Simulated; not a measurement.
# Bands of puckered SnS monolayer along high-symmetry lines in an electric field

Puckered SnS monolayer, a = 4.381 Å and b = 4.055 Å in the plane. A PBE calculation by the program (a plane-wave cutoff of 420 eV and 10 × 12 × 1 k-points). The field stands at right angles to the layer. Each panel has its zero at its own valence-band top.

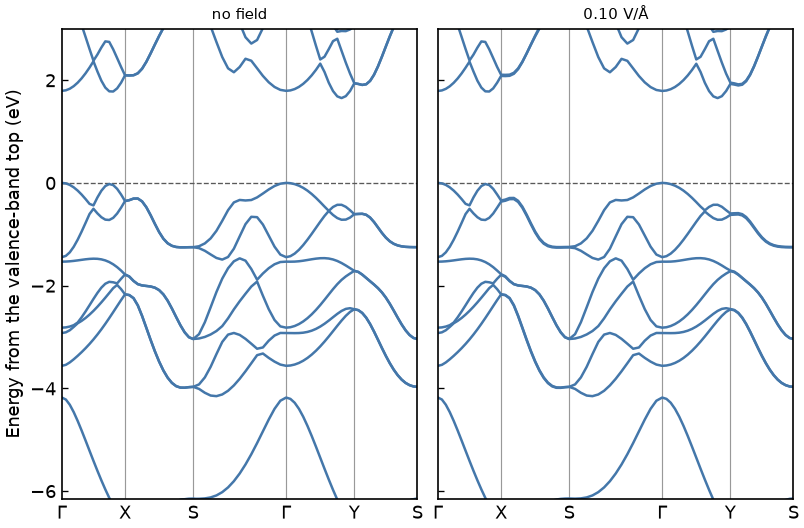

| field | gap on the path (eV) | smallest vertical gap (eV) | valence top | conduction bottom |
| --- | --- | --- | --- | --- |
| no field | 1.65 | 1.79 | Γ | between Y and Γ (about 19 % of the way from Y) |
| 0.10 V/Å | 1.65 | 1.79 | Γ | between Y and Γ (about 19 % of the way from Y) |

The gap on this path changes by less than 0.01 eV. PBE as a rule gives too small a gap, so the measured one is probably larger. Spin–orbit coupling is left out.

What the underlying runs cost (PBE-D3(BJ), SnS, 4 atoms, k-mesh 10×12×1, cutoff 420 eV), all on 2 threads of AMD EPYC 7R43 (Zen 3), shared host:

| run | wall time |
| --- | --- |
| SCF, bands and DOS | 2.3 min |
| SCF and bands | 48 s |
